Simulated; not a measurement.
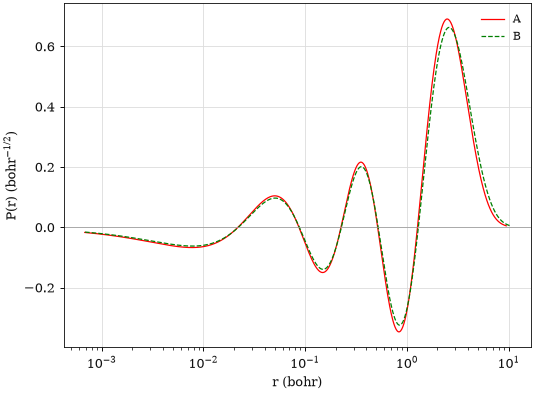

Two nuclei with the same 73 electrons, [Xe] 4f14 5d3 6s2 (high spin), were computed: W⁺; Z = 73.5 with 73 electrons. The calculation used the in-house radial solver at this level: scalar-relativistic Kohn-Sham, PBE, spin-polarised, spherical densities, finite nucleus.

The plot shows P(r) = r R(r) of the 6s up orbital in both runs (large components where relativistic).

> Which curve belongs to which run?

A is W⁺ (⟨r⟩ = 2.84 bohr, eigenvalue −13.6 eV); B is Z = 73.5 with 73 electrons (⟨r⟩ = 3.02 bohr, eigenvalue −9.52 eV). The larger nuclear charge pulls the orbital in.

Run times: of two timed runs behind this, the shorter took 0.38 s of wall time and the longer 0.4 s, on one thread (processor not recorded).
